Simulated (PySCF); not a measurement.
## Excited-state calculation, with input and output: C₃H₄Cl₄

The run: excited-state calculation of C₃H₄Cl₄ (1,1,1,3-tetrachloropropane), SMILES ClCCC(Cl)(Cl)Cl. Method and program: TDDFT wB97X-D/def2-SVPD, vertical, IEF-PCM chloroform (non-equilibrium linear response), core orbitals frozen in the response (PySCF 2.14.0).

The geometry comes from this level: PBE0-D3(BJ)/def2-SVP. It belongs to a series of runs on one base structure; here: solvent chloroform.

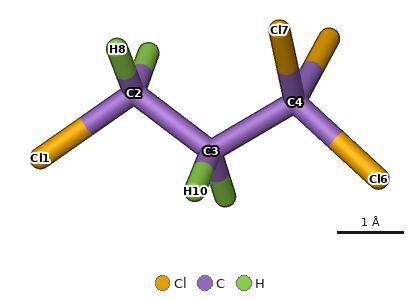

Figure 1. The structure (stick view, seen at a tilt; atoms are numbered from 1 in the order of the input).

### The input
```
{"job": {"kind": "uv", "xc": "wB97X-D", "basis": "def2-SVPD", "solvent": "chloroform", "nstates": 6, "ntriplets": 0}, "charge": 0, "multiplicity": 1}
Cl     2.765888    -0.478863    -0.373239
C      1.249831     0.383013    -0.011198
C      0.072652    -0.560537    -0.163156
C     -1.276894     0.070499     0.138405
Cl    -1.330156     0.667003     1.818070
Cl    -2.549691    -1.154423    -0.076147
Cl    -1.594139     1.432264    -0.967381
H      1.171783     1.231113    -0.703630
H      1.319686     0.769247     1.013827
H      0.030349    -0.948367    -1.192275
H      0.190639    -1.421393     0.512180
```

The first line tells a small driver script what to run in PySCF; the rest is the geometry in Å.

Run on 1 CPU thread, shared host.

Launched with:
```bash
OMP_NUM_THREADS=1 python <driver script> task.json out
```

### What the program printed
```
coarse grid: 12240 points
cycle   1  E = -1956.4711806769  dE =  9.640e-01  |g| = 7.242e-01  |ddm| = 4.327e+00
cycle   2  E = -1956.3937824728  dE =  7.740e-02  |g| = 1.001e+00  |ddm| = 2.900e+00
cycle   3  E = -1956.6226785640  dE = -2.289e-01  |g| = 4.701e-02  |ddm| = 1.821e+00
cycle   4  E = -1956.6232443524  dE = -5.658e-04  |g| = 2.955e-02  |ddm| = 1.878e-01
cycle   5  E = -1956.6234834295  dE = -2.391e-04  |g| = 5.152e-03  |ddm| = 5.993e-02
cycle   6  E = -1956.6234959445  dE = -1.251e-05  |g| = 1.600e-03  |ddm| = 1.997e-02
cycle   7  E = -1956.6234972738  dE = -1.329e-06  |g| = 5.098e-04  |ddm| = 5.829e-03
final grid: 102096 points
cycle   8  E = -1956.8479835665  dE = -9.771e-05  |g| = 7.010e-03  |ddm| = 1.539e-01
cycle   9  E = -1956.8479840397  dE = -4.732e-07  |g| = 6.831e-03  |ddm| = 2.976e-02
cycle  10  E = -1956.8479951222  dE = -1.108e-05  |g| = 1.048e-03  |ddm| = 1.187e-02
cycle  11  E = -1956.8479954171  dE = -2.948e-07  |g| = 3.004e-04  |ddm| = 2.714e-03
cycle  12  E = -1956.8479954438  dE = -2.673e-08  |g| = 7.791e-05  |ddm| = 9.322e-04
cycle  13  E = -1956.8479954457  dE = -1.905e-09  |g| = 1.878e-05  |ddm| = 1.854e-04
cycle  14  E = -1956.8479954459  dE = -2.187e-10  |g| = 4.853e-06  |ddm| = 8.449e-05
```

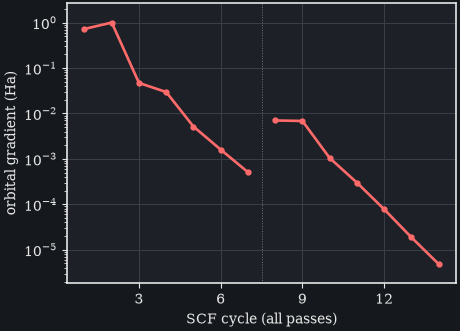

Figure 2. Convergence of the self-consistent field: orbital gradient against the SCF cycle. The dotted line marks the change from a coarse to the final integration grid. The first 7 cycles use a coarse grid, the final grid takes over at cycle 8, and the field converges after 14 cycles in all.

```
converged SCF energy = -1956.8479954459

Static polarisability (au): isotropic 113.895, principal 109.454 110.136 122.097

Singlet excitations
state   eV       nm        f      main configurations
  1   6.5590    189.0   0.00007   H-2->L 0.73, H->L 0.17
  2   6.9287    178.9   0.01740   H-4->L 0.57, H-3->L 0.15
  3   6.9311    178.9   0.01381   H-3->L 0.60, H-4->L 0.15
  4   7.0856    175.0   0.00747   H-5->L 0.46, H-1->L 0.28
  5   7.3623    168.4   0.00670   H-2->L+1 0.37, H-7->L 0.20, H->L+1 0.09
  6   7.3935    167.7   0.00186   H->L+1 0.36, H->L+3 0.20, H->L+4 0.13
```

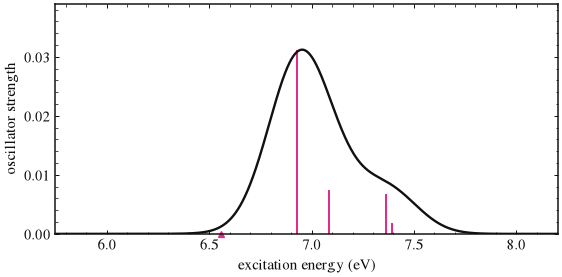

Figure 3. Computed excitations as sticks (degenerate states added up, dark ones marked on the axis), with a Gaussian envelope of 0.35 eV full width at half maximum, scaled to the tallest. Of the 6 states the lowest lies at 6.56 eV (f = 0.000); the strongest line is at 6.93 eV, or 179 nm (f = 0.031, summed over 2 states that lie within 0.004 eV).

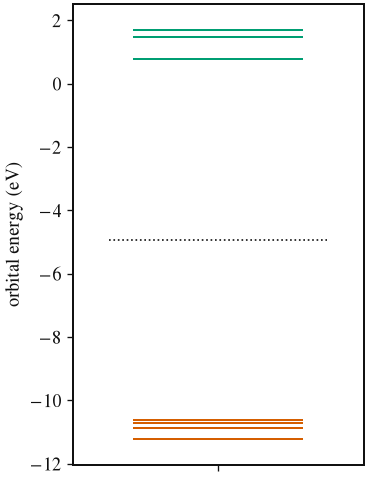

Figure 4. Orbital energies near the frontier; the dotted line parts filled from empty levels, and levels within 0.02 eV of each other stand side by side. Highest filled −10.62 eV, lowest empty 0.77 eV, 11.39 eV apart.

### Results in brief

```csv
quantity,value
outcome,converged
total energy,−1956.847995 hartree
HOMO,−10.62 eV
LUMO,0.77 eV
dipole moment,0.18 D
mean polarisability,113.90 a.u.
lowest excitation,6.56 eV
wall time,75 s
peak memory,0.91 GiB
```

Hardware: one thread of Intel Xeon at 2.5 GHz. The machine was shared with other jobs.
